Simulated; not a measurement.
# Run report: BH, single-point calculation

The run: single-point calculation of BH. Method and program: B3LYP/6-311+G**, RKS.

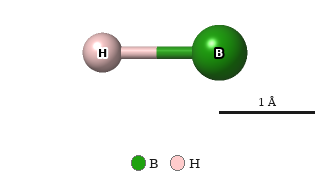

The structure (ball-and-stick view, seen on its broad side). Bond lengths as drawn: B–H 1.23 Å.

## The input
```yaml
crystal:
  periodic: [false, false, false]
  atoms:
    - {symbol: B, position_ang: [0.000000, 0.000000, -0.616200]}
    - {symbol: H, position_ang: [0.000000, 0.000000, 0.616200]}
basis:
  gaussian:
    orbitals: 6-311+G_st__st_.json
    ghost_atoms: [{symbol: F, position_ang: [0.511970, -1.186060, -4.609680]}, {symbol: B, position_ang: [1.675620, -1.727240, -4.344500]}, {symbol: F, position_ang: [2.512600, -1.947830, -5.328170]}, {symbol: Cl, position_ang: [2.102560, -2.146650, -2.711000]}]
hamiltonian:
  xc: {name: B3LYP}
magnetization:
  spin_polarized: false
  initial_magnetization: 0
```

Machine: 1 thread of Intel Xeon @ 2.70GHz, 189 GiB of memory available, shared host.

Command:
```bash
dft run in.yaml --threads 1 --pin off --max-ram 2610MiB --events-out events.jsonl --progress --plain --runs-dir runs
```

## The program's output
```
Functional definition: B3LYP
  name "B3LYP"
  parameter a0 = 0.2
  parameter ax = 0.72
  parameter ac = 0.81
  exchange = (1 - a0 - ax)*slater_x + ax*b88_x + a0*exact_x
  correlation = (1 - ac)*vwn_rpa_c + ac*lyp_c
842 factors; their error is unknown
mean field evaluation 1: about -688.1120 eV, gradient 8.2e0 eV
mean field evaluation 2: about -688.3537 eV, gradient 2.8e0 eV
mean field evaluation 4: about -688.3846 eV, gradient 7.4e-2 eV
mean field evaluation 8: about -688.3821 eV, gradient 5.0e-4 eV
mean field -688.38210136 eV, -25.2975756230 hartree, gradient 4.4e-5 eV, S^2 0.000000; 0 other end points of the search recorded, 0 dependent functions left out
reference -688.38233073 eV, -25.2975840519 hartree; 3, 3 occupied and 122, 122 virtual orbitals, 842 factors
Total energy: -688.38233073 eV, -25.2975840519 hartree
```

## Results in brief

```tsv
quantity	value
outcome	converged
total energy	−25.297584 hartree
basis functions	125
SCF solution under orbital rotations	stable
wall time	3 s
peak memory	0.18 GiB
```
